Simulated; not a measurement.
Geometry relaxation, with input and output: Sn₂CO₂ (part 1 of 2)

Sn₂CO₂ (slab, 5 atoms in the cell), computed with DFT PBE+D3(BJ), scalar-relativistic, plane waves, PAW, PAW set soft_1, spin-polarised.

The input holds or restrains some coordinates. Forces given for the steps count only the free coordinates.

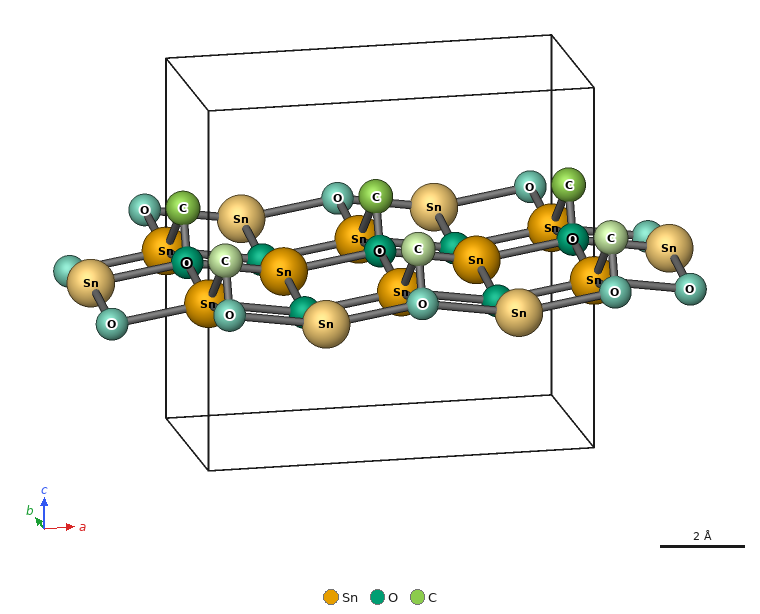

Figure 1. The input geometry (ball-and-stick view of the 2 × 1 repeat of the cell, with the vacuum cut short, seen slightly off an axis; neighbours outside the cell are drawn fainter). An atom can appear more than once, as a periodic image. Near neighbours in the periodic cell (some may lie outside the picture): Sn has 1 C at 2.47 Å and 4 O at 2.39 Å; Sn has 4 O at 2.39 Å; O has 1 C at 1.31 Å and 4 Sn at 2.39 Å; O has 4 Sn at 2.39 Å; C has 1 O at 1.31 Å and 1 Sn at 2.47 Å.

## The input
```yaml
crystal:
  lattice:
    - [4.7229721006, 0.0, 0.0]
    - [0.0, 4.7229721006, 0.0]
    - [0.0, 0.0, 16.2274999981]
  atoms:
    - { symbol: Sn, position: [0.0, 0.0, 0.2689107995] }
    - { symbol: Sn, position: [0.5, 0.5, 0.2689107995] }
    - { symbol: O, position: [0.0, 0.5, 0.2913264519] }
    - { symbol: O, position: [0.5, 0.0, 0.2464951472] }
    - { symbol: C, position: [0.0, 0.6, 0.366866123], spin: 2.0 }
basis:
  ecutwfc: 420
kpoints:
  mp_grid: { grid: [6, 6, 1] }
hamiltonian:
  xc: pbe
  pseudopotentials: { kind: paw, paw: { folder: soft_1 } }
  dispersion: d3bj
scf:
  occupations: { method: gaussian, width: 0.05 }
output:
  forces: true
  eigenvalues: true
  populations: true
  write_density: true
  write_potential: true
  elf: true
  volumetric_format: npy
magnetization:
  spin_polarized: true
relax:
  adjacent_minimum: "off"
  f_tol: 0.025
  max_steps: 16
  constraints: [{ sites: [0, 1, 2, 3] }, { sites: [4], fix: xy }]
efield:
  axis: 3
  dipole_correction: true
  ramp_width: 0.04
```

Hardware: 1 thread of Arm Neoverse N1, 98 GiB of memory available, shared host.

Command:
```bash
dft run input.yaml --threads 1 --pin off --max-ram 3072MiB --backend cpu --events-out ev --progress --plain --runs-dir out
```

## Output
```
Engine: dft, aarch64-unknown-linux-gnu
Pseudopotentials: kind: paw
Pseudopotential: Sn, paw, valence charge 14, recommended cutoff 420 eV (normal), [file]
Pseudopotential: O, paw, valence charge 6, recommended cutoff 420 eV (normal), [file]
Pseudopotential: C, paw, valence charge 4, recommended cutoff 420 eV (normal), [file]
Functional definition: PBE
  parameter kappa = 0.804
  parameter beta = 0.06672455060314922
  exchange = pbe_x(kappa = kappa, mu = beta*pi^2/3)
  correlation = pbe_c(beta = beta)
Crystal: 5 atoms, lattice volume = 361.978 Å³
Basis set: ecut = 420 eV, 7079 PW (Γ), exchange–correlation on 64×64×240 points (8 copies of the dense FFT grid, shifted against one another)
Bands: 28, of which v1, the nominal top of the filled ones, is band 22 counted from 1 (21 counted from 0)
Symmetry: 2 space group operations
k-points: 16 of 36 (time reversal used)
Non-local potential: Sn, projectors of the file, l = 0: 2, l = 1: 2, l = 2: 2, l = 3: 1
Non-local potential: O, projectors of the file, l = 0: 2, l = 1: 2, l = 2: 1
Non-local potential: C, projectors of the file, l = 0: 2, l = 1: 2, l = 2: 1
PAW form: soft (Blöchl's): semilocal exchange-correlation on the pseudo side does not see the compensation charge
PAW one-centre angular grid: Sn, 590 points (default); XC on 64 Gauss nodes
PAW one-centre angular grid: O, 110 points (default); XC on 64 Gauss nodes
PAW one-centre angular grid: C, 110 points (default); XC on 64 Gauss nodes
Initial density: superposition of atomic densities (neutral atoms: chi_scale 0, normalization atom)
Starting moments: Σ|m| = 2 μB on 1 of 5 sites
Initial wavefunctions: pseudopotential atomic-orbital guess
Functional: x = pbe(κ = 0.804, μ = 0.2195149727645171), c = pbe(β = 0.06672455060314922)
SCF iter   1: F=—  HF=-13431.330570 eV  |F-HF|=—  |Δ(HF+E_count)|=         —  Δρ=3.20e-2 (↑3.20e-2 ↓3.09e-2)  dr2=1.71e1  dr2_m=2.23e-1  M=2.000 μB ∫|m|=2.020 μB  β_m=0.30  ethr=3.10e-3  p=-0.000 e·Å  D=-7.19e-7 V/Å  ΔV_dip=0.00 eV  dr2_dipole=1.91e-1  V_vac-E_F(+/−)=5.96/5.96 eV  ⟨swp⟩=7.4  Hψ=4668  notcnv=0
efield: sawtooth ramp at fractional position 0.7867 (placed from the atoms, in the widest stretch of the axis that holds none; the zero of the levels goes with the place), width 0.0400; the density the first Hamiltonian is built on has a dipole p = -0.000 e·Å; the dipole correction subtracts the counter field D = -7.19e-7 V/Å, which shifts the + side's vacuum level by +0.00 eV against the − side's; the planar-averaged density in the ramp window peaks in size at 1.3e-6 e/Å³
preconditioner: auto → Resta (q_TF=auto, 1.920 Å⁻¹)  ε∞=1.6  [insulator: Δε(μ)=0.615 eV  Ē_g=16.567 eV  σ=0.050 eV  W_gap=1.00  n_scr=40 (ndim 8)  ℏωp=12.6 eV  f_vac=0.681  D(μ)=0.00/eV (n_scr^D=0)  ε∞_Penn≈1.6  vacuum switching on, ρ_ref=2.0e-2 e/Å³]
spin=Collinear: Resta preconditioning applied to the charge; magnetization (m = ρ↑ − ρ↓) channel mixes plain (no charge-response kernel on spin).
SCF iter   2: F=—  HF=-13427.349128 eV  |F-HF|=—  |Δ(HF+E_count)|=    3.98e0  Δρ=1.24e-2 (↑9.75e-3 ↓1.24e-2)  dr2=6.84e-1  dr2_m=1.91e-1  M=1.967 μB ∫|m|=1.986 μB  β_m=0.30  ethr=3.10e-3  p=-0.191 e·Å  D=-9.56e-2 V/Å  ΔV_dip=1.55 eV  dr2_dipole=1.26e-4  V_vac-E_F(+/−)=5.48/3.93 eV  ⟨swp⟩=3.0  Hψ=2282  notcnv=0  defer=51  κ⁻¹=1.0e0(r=1)
SCF iter   3: F=—  HF=-13427.332203 eV  |F-HF|=—  |Δ(HF+E_count)|=   1.69e-2  Δρ=8.70e-3 (↑7.90e-3 ↓8.70e-3)  dr2=2.59e-1  dr2_m=1.39e-1  M=1.869 μB ∫|m|=1.887 μB  β_m=0.30  ethr=1.56e-3  p=-0.191 e·Å  D=-9.53e-2 V/Å  ΔV_dip=1.55 eV  dr2_dipole=7.19e-4  V_vac-E_F(+/−)=5.35/3.80 eV  ⟨swp⟩=2.1  Hψ=1388  notcnv=0  defer=49  κ⁻¹=1.3e-2(r=2)
SCF iter   4: F=—  HF=-13427.355075 eV  |F-HF|=—  |Δ(HF+E_count)|=   2.29e-2  Δρ=6.51e-3 (↑4.49e-3 ↓6.51e-3)  dr2=1.12e-1  dr2_m=7.18e-2  M=1.944 μB ∫|m|=1.962 μB  β_m=0.30  ethr=5.88e-4  p=-0.177 e·Å  D=-8.83e-2 V/Å  ΔV_dip=1.43 eV  dr2_dipole=9.51e-3  V_vac-E_F(+/−)=5.30/3.87 eV  ⟨swp⟩=2.3  Hψ=1208  notcnv=0  defer=49  κ⁻¹=1.3e-2(r=3)
SCF iter   5: F=—  HF=-13427.380242 eV  |F-HF|=—  |Δ(HF+E_count)|=   2.52e-2  Δρ=4.95e-3 (↑4.95e-3 ↓3.94e-3)  dr2=3.43e-2  dr2_m=5.85e-2  M=1.813 μB ∫|m|=1.834 μB  β_m=0.30  ethr=2.54e-4  p=-0.206 e·Å  D=-1.03e-1 V/Å  ΔV_dip=1.67 eV  dr2_dipole=1.25e-3  V_vac-E_F(+/−)=5.32/3.65 eV  ⟨swp⟩=2.2  Hψ=1438  notcnv=0  defer=47  κ⁻¹=1.7e-3(r=4)
SCF iter   6: F=—  HF=-13427.403314 eV  |F-HF|=—  |Δ(HF+E_count)|=   2.31e-2  Δρ=3.13e-3 (↑3.13e-3 ↓3.05e-3)  dr2=2.37e-3  dr2_m=3.08e-2  M=1.845 μB ∫|m|=1.866 μB  β_m=0.30  ethr=7.80e-5  p=-0.204 e·Å  D=-1.02e-1 V/Å  ΔV_dip=1.66 eV  dr2_dipole=2.19e-6  V_vac-E_F(+/−)=5.31/3.65 eV  ⟨swp⟩=2.1  Hψ=1281  notcnv=0  defer=47  κ⁻¹=3.1e-4(r=5)
SCF iter   7: F=—  HF=-13427.418481 eV  |F-HF|=—  |Δ(HF+E_count)|=   1.52e-2  Δρ=2.59e-3 (↑2.59e-3 ↓2.36e-3)  dr2=1.40e-3  dr2_m=2.00e-2  M=1.823 μB ∫|m|=1.846 μB  β_m=1.20  ethr=5.39e-6  p=-0.206 e·Å  D=-1.03e-1 V/Å  ΔV_dip=1.67 eV  dr2_dipole=8.85e-5  V_vac-E_F(+/−)=5.30/3.63 eV  ⟨swp⟩=2.1  Hψ=1608  notcnv=0  defer=46
Mixer restart at iter 7: flushing history
spin-set hold released at iteration 7 (site moments contracting): the magnetisation degrees of freedom join the quasi-Newton model from the next iteration; the mixer history was flushed
SCF iter   8: F=—  HF=-13427.442853 eV  |F-HF|=—  |Δ(HF+E_count)|=   2.44e-2  Δρ=1.86e-3 (↑1.86e-3 ↓6.48e-4)  dr2=1.52e-2  dr2_m=4.21e-3  M=1.705 μB ∫|m|=1.738 μB  β_m=1.20  ethr=3.18e-6  p=-0.202 e·Å  D=-1.01e-1 V/Å  ΔV_dip=1.64 eV  dr2_dipole=9.14e-4  V_vac-E_F(+/−)=5.26/3.63 eV  ⟨swp⟩=3.1  Hψ=2067  notcnv=0  defer=46  κ⁻¹=1.0e0(r=1)
density mixer auto → broyden: no gap read (density of states about μ 0.73 of a free-electron gas's, 40 screened modes)
SCF iter   9: F=—  HF=-13427.444490 eV  |F-HF|=—  |Δ(HF+E_count)|=   1.64e-3  Δρ=1.22e-3 (↑1.22e-3 ↓5.54e-4)  dr2=6.35e-3  dr2_m=1.59e-3  M=1.678 μB ∫|m|=1.711 μB  β_m=1.20  ethr=3.18e-6  p=-0.195 e·Å  D=-9.76e-2 V/Å  ΔV_dip=1.58 eV  dr2_dipole=2.60e-5  V_vac-E_F(+/−)=5.26/3.68 eV  ⟨swp⟩=2.2  Hψ=1705  notcnv=0  defer=45  κ⁻¹=2.0e-1(r=2)
SCF iter  10: F=—  HF=-13427.445766 eV  |F-HF|=—  |Δ(HF+E_count)|=   1.28e-3  Δρ=5.79e-4 (↑5.79e-4 ↓3.39e-4)  dr2=2.67e-3  dr2_m=1.01e-4  M=1.667 μB ∫|m|=1.699 μB  β_m=1.20  ethr=3.18e-6  p=-0.196 e·Å  D=-9.82e-2 V/Å  ΔV_dip=1.59 eV  dr2_dipole=5.67e-5  V_vac-E_F(+/−)=5.30/3.71 eV  ⟨swp⟩=2.3  Hψ=1699  notcnv=0  defer=45  κ⁻¹=1.1e-1(r=3)
SCF iter  11: F=—  HF=-13427.446125 eV  |F-HF|=—  |Δ(HF+E_count)|=   3.60e-4  Δρ=2.36e-4 (↑1.96e-4 ↓2.36e-4)  dr2=4.53e-4  dr2_m=6.07e-6  M=1.667 μB ∫|m|=1.699 μB  β_m=1.20  ethr=3.18e-6  p=-0.196 e·Å  D=-9.77e-2 V/Å  ΔV_dip=1.59 eV  dr2_dipole=3.49e-7  V_vac-E_F(+/−)=5.31/3.72 eV  ⟨swp⟩=2.0  Hψ=1132  notcnv=0  defer=45  κ⁻¹=2.0e-2(r=4)
SCF iter  12: F=—  HF=-13427.446532 eV  |F-HF|=—  |Δ(HF+E_count)|=   4.06e-4  Δρ=1.07e-4 (↑1.07e-4 ↓9.76e-5)  dr2=9.77e-5  dr2_m=3.69e-6  M=1.667 μB ∫|m|=1.700 μB  β_m=1.20  ethr=1.03e-6  p=-0.196 e·Å  D=-9.80e-2 V/Å  ΔV_dip=1.59 eV  dr2_dipole=4.16e-6  V_vac-E_F(+/−)=5.31/3.72 eV  ⟨swp⟩=2.0  Hψ=1195  notcnv=0  defer=45  κ⁻¹=3.6e-3(r=5)
SCF iter  13: F=—  HF=-13427.446661 eV  |F-HF|=—  |Δ(HF+E_count)|=   1.29e-4  Δρ=3.80e-5 (↑3.72e-5 ↓3.80e-5)  dr2=1.68e-5  dr2_m=1.71e-6  M=1.667 μB ∫|m|=1.701 μB  β_m=1.20  ethr=2.22e-7  p=-0.195 e·Å  D=-9.76e-2 V/Å  ΔV_dip=1.58 eV  dr2_dipole=4.84e-7  V_vac-E_F(+/−)=5.31/3.73 eV  ⟨swp⟩=2.0  Hψ=1181  notcnv=0  defer=45  κ⁻¹=5.4e-4(r=6)
SCF iter  14: F=—  HF=-13427.446678 eV  |F-HF|=—  |Δ(HF+E_count)|=   1.80e-5  Δρ=1.85e-5 (↑1.85e-5 ↓1.46e-5)  dr2=2.55e-6  dr2_m=3.20e-7  M=1.667 μB ∫|m|=1.701 μB  β_m=1.20  ethr=3.55e-8  p=-0.195 e·Å  D=-9.77e-2 V/Å  ΔV_dip=1.58 eV  dr2_dipole=8.93e-8  V_vac-E_F(+/−)=5.31/3.73 eV  ⟨swp⟩=22.9  Hψ=9499  notcnv=0  κ⁻¹=1.7e-4(r=7)
SCF iter  15: F=-13427.446686 eV  HF=-13427.446685 eV  |F-HF|=1.48e-6  |Δ(HF+E_count)|=   6.36e-6  Δρ=6.30e-6 (↑6.16e-6 ↓6.30e-6)  dr2=3.44e-7  dr2_m=1.42e-8  M=1.667 μB ∫|m|=1.701 μB  ethr=5.79e-9  p=-0.195 e·Å  D=-9.76e-2 V/Å  ΔV_dip=1.58 eV  dr2_dipole=6.87e-10  V_vac-E_F(+/−)=5.31/3.73 eV  ⟨swp⟩=13.1  Hψ=7612  notcnv=0
SCF 1 converged in 15 iterations: F = -13427.446686 eV  dr2 = 3.44e-7
  greatest PAW one-centre occupation: 0.994 electrons in one spin orbital (limit 2), on the Sn atom at site 1 (counted from 0), in its partial waves of l = 2
relax step   1: F+E_penalty+E_count = -13427.44668631 eV  Δ(F+E_penalty+E_count) = +0.000e0 eV  max|allowed force component| = 1.384e-1 eV/Å  Δτ_max = 0.0000 Å  (15 SCF iters, dr2 threshold 1.56e-5 eV, accepted)
Initial density: handed on by an earlier stage of this run
Starting moments: Σ|m| = 2 μB on 1 of 5 sites; this step starts from the density that it was given
Initial wavefunctions: those handed on with the density
iter 1 solved again at ethr=1.12e-7 eV; its pass at ethr=3.10e-3 eV (dr2=4.91e-5 eV) is discarded
SCF iter   1: F=—  HF=-13427.446907 eV  |F-HF|=—  |Δ(HF+E_count)|=         —  Δρ=8.59e-5 (↑6.36e-5 ↓8.59e-5)  dr2=5.06e-5  dr2_m=5.40e-6  M=1.667 μB ∫|m|=1.701 μB  β_m=1.20  ethr=1.12e-7  p=-0.195 e·Å  D=-9.76e-2 V/Å  ΔV_dip=1.58 eV  dr2_dipole=6.08e-7  V_vac-E_F(+/−)=5.31/3.73 eV  ⟨swp⟩=2.0  Hψ=2838  notcnv=0
efield: sawtooth ramp at fractional position 0.7867 (handed on by an earlier solve), width 0.0400; the density the first Hamiltonian is built on has a dipole p = -0.195 e·Å; the dipole correction subtracts the counter field D = -9.76e-2 V/Å, which shifts the + side's vacuum level by +1.58 eV against the − side's; the planar-averaged density in the ramp window peaks in size at 1.4e-6 e/Å³
preconditioner: auto → LDOS  [metal: Δε(μ)=0.035 eV  Ē_g=16.271 eV  σ=0.050 eV  W_gap=0.37  n_scr=40 (ndim 8)  ℏωp=12.6 eV  f_vac=0.700  D(μ)=1.91/eV (n_scr^D=4)]
spin=Collinear: LDOS preconditioning applied to the charge; magnetization (m = ρ↑ − ρ↓) channel mixes plain (no charge-response kernel on spin).
SCF iter   2: F=—  HF=-13427.446909 eV  |F-HF|=—  |Δ(HF+E_count)|=   1.97e-6  Δρ=4.53e-5 (↑3.93e-5 ↓4.53e-5)  dr2=1.92e-5  dr2_m=2.17e-7  M=1.667 μB ∫|m|=1.701 μB  β_m=0.38  ethr=1.12e-7  p=-0.195 e·Å  D=-9.77e-2 V/Å  ΔV_dip=1.58 eV  dr2_dipole=4.44e-8  V_vac-E_F(+/−)=5.31/3.73 eV  ⟨swp⟩=2.0  Hψ=1018  notcnv=0
density mixer auto → msr1: a metal under ldos (density of states about μ 0.75 of a free-electron gas's, 40 screened modes)
SCF iter   3: F=—  HF=-13427.446903 eV  |F-HF|=—  |Δ(HF+E_count)|=   5.82e-6  Δρ=2.83e-5 (↑2.83e-5 ↓2.56e-5)  dr2=3.64e-6  dr2_m=1.33e-6  M=1.667 μB ∫|m|=1.701 μB  β_m=0.69  ethr=4.37e-8  p=-0.196 e·Å  D=-9.78e-2 V/Å  ΔV_dip=1.59 eV  dr2_dipole=5.34e-9  V_vac-E_F(+/−)=5.31/3.73 eV  ⟨swp⟩=2.0  Hψ=1055  notcnv=0
iter 4 did not close the SCF: its close was put off for a magnetic moment that had not settled (scf_convergence_deferred on its scf_iter line)
SCF iter   4: F=-13427.446906 eV  HF=-13427.446906 eV  |F-HF|=7.66e-7  |Δ(HF+E_count)|=   2.44e-6  Δρ=4.49e-6 (↑4.49e-6 ↓4.22e-6)  dr2=1.42e-7  dr2_m=2.59e-8  M=1.667 μB ∫|m|=1.701 μB  β_m=0.74  ethr=2.72e-9  p=-0.196 e·Å  D=-9.78e-2 V/Å  ΔV_dip=1.59 eV  dr2_dipole=2.72e-9  V_vac-E_F(+/−)=5.31/3.73 eV  ⟨swp⟩=16.4  Hψ=8388  notcnv=0
SCF iter   5: F=-13427.446906 eV  HF=-13427.446906 eV  |F-HF|=1.56e-7  |Δ(HF+E_count)|=   6.58e-7  Δρ=1.86e-6 (↑1.86e-6 ↓1.48e-6)  dr2=3.95e-8  dr2_m=3.94e-9  M=1.667 μB ∫|m|=1.701 μB  ethr=3.24e-10  p=-0.196 e·Å  D=-9.79e-2 V/Å  ΔV_dip=1.59 eV  dr2_dipole=2.03e-9  V_vac-E_F(+/−)=5.31/3.73 eV  ⟨swp⟩=10.9  Hψ=7087  notcnv=0
SCF 2 converged in 5 iterations: F = -13427.446906 eV  dr2 = 3.95e-8
relax step   2: F+E_penalty+E_count = -13427.44690633 eV  Δ(F+E_penalty+E_count) = -2.200e-4 eV  max|allowed force component| = 8.388e-2 eV/Å  Δτ_max = 0.0020 Å  (5 SCF iters, dr2 threshold 1.20e-6 eV, accepted)
SCF iter   1: F=—  HF=-13427.446995 eV  |F-HF|=—  |Δ(HF+E_count)|=         —  Δρ=1.33e-4 (↑9.61e-5 ↓1.33e-4)  dr2=1.20e-4  dr2_m=1.26e-5  M=1.667 μB ∫|m|=1.701 μB  β_m=1.20  ethr=2.74e-6  p=-0.196 e·Å  D=-9.79e-2 V/Å  ΔV_dip=1.59 eV  dr2_dipole=1.41e-6  V_vac-E_F(+/−)=5.31/3.73 eV  ⟨swp⟩=2.0  Hψ=2096  notcnv=0
efield: sawtooth ramp at fractional position 0.7867 (handed on by an earlier solve), width 0.0400; the density the first Hamiltonian is built on has a dipole p = -0.196 e·Å; the dipole correction subtracts the counter field D = -9.79e-2 V/Å, which shifts the + side's vacuum level by +1.59 eV against the − side's; the planar-averaged density in the ramp window peaks in size at 1.4e-6 e/Å³
preconditioner: auto → LDOS  [metal: Δε(μ)=0.036 eV  Ē_g=16.267 eV  σ=0.050 eV  W_gap=0.38  n_scr=40 (ndim 8)  ℏωp=12.6 eV  f_vac=0.700  D(μ)=1.91/eV (n_scr^D=4)]
spin=Collinear: LDOS preconditioning applied to the charge; magnetization (m = ρ↑ − ρ↓) channel mixes plain (no charge-response kernel on spin).
SCF iter   2: F=—  HF=-13427.446996 eV  |F-HF|=—  |Δ(HF+E_count)|=   5.32e-7  Δρ=6.80e-5 (↑5.82e-5 ↓6.80e-5)  dr2=4.39e-5  dr2_m=5.53e-7  M=1.667 μB ∫|m|=1.702 μB  β_m=0.38  ethr=2.73e-7  p=-0.196 e·Å  D=-9.79e-2 V/Å  ΔV_dip=1.59 eV  dr2_dipole=1.27e-7  V_vac-E_F(+/−)=5.31/3.73 eV  ⟨swp⟩=2.0  Hψ=1402  notcnv=0
density mixer auto → msr1: a metal under ldos (density of states about μ 0.75 of a free-electron gas's, 40 screened modes)
SCF iter   3: F=—  HF=-13427.447031 eV  |F-HF|=—  |Δ(HF+E_count)|=   3.53e-5  Δρ=4.28e-5 (↑4.28e-5 ↓3.85e-5)  dr2=8.75e-6  dr2_m=2.88e-6  M=1.667 μB ∫|m|=1.702 μB  β_m=0.69  ethr=9.97e-8  p=-0.196 e·Å  D=-9.81e-2 V/Å  ΔV_dip=1.59 eV  dr2_dipole=4.33e-9  V_vac-E_F(+/−)=5.32/3.72 eV  ⟨swp⟩=2.0  Hψ=1060  notcnv=0
SCF iter   4: F=—  HF=-13427.447036 eV  |F-HF|=—  |Δ(HF+E_count)|=   5.14e-6  Δρ=1.03e-5 (↑1.03e-5 ↓8.29e-6)  dr2=1.04e-6  dr2_m=7.09e-8  M=1.667 μB ∫|m|=1.702 μB  β_m=0.65  ethr=1.99e-8  p=-0.196 e·Å  D=-9.82e-2 V/Å  ΔV_dip=1.59 eV  dr2_dipole=7.41e-9  V_vac-E_F(+/−)=5.32/3.72 eV  ⟨swp⟩=2.0  Hψ=1559  notcnv=0
SCF iter   5: F=—  HF=-13427.447037 eV  |F-HF|=—  |Δ(HF+E_count)|=   2.38e-7  Δρ=4.62e-6 (↑4.62e-6 ↓3.45e-6)  dr2=1.49e-7  dr2_m=2.98e-8  M=1.667 μB ∫|m|=1.702 μB  β_m=0.83  ethr=2.36e-9  p=-0.196 e·Å  D=-9.82e-2 V/Å  ΔV_dip=1.59 eV  dr2_dipole=2.33e-9  V_vac-E_F(+/−)=5.32/3.72 eV  ⟨swp⟩=2.1  Hψ=1462  notcnv=0
SCF iter   6: F=-13427.447037 eV  HF=-13427.447037 eV  |F-HF|=4.35e-8  |Δ(HF+E_count)|=   6.54e-7  Δρ=1.84e-6 (↑1.84e-6 ↓1.45e-6)  dr2=5.27e-8  dr2_m=6.23e-10  M=1.667 μB ∫|m|=1.702 μB  ethr=2.27e-10  p=-0.196 e·Å  D=-9.82e-2 V/Å  ΔV_dip=1.59 eV  dr2_dipole=3.84e-9  V_vac-E_F(+/−)=5.32/3.72 eV  ⟨swp⟩=15.5  Hψ=7502  notcnv=0
SCF 3 converged in 6 iterations: F = -13427.447037 eV  dr2 = 5.27e-8
relax step   3: F+E_penalty+E_count = -13427.44703731 eV  Δ(F+E_penalty+E_count) = -1.310e-4 eV  max|allowed force component| = 2.064e-3 eV/Å  Δτ_max = 0.0031 Å  (6 SCF iters, accepted)
```

Run time: the PBE+D3(BJ) relaxation behind this (5 atoms in its input) took 3.5 min of wall time on one thread of Arm Neoverse N1. The machine was shared, and the program was a development build.
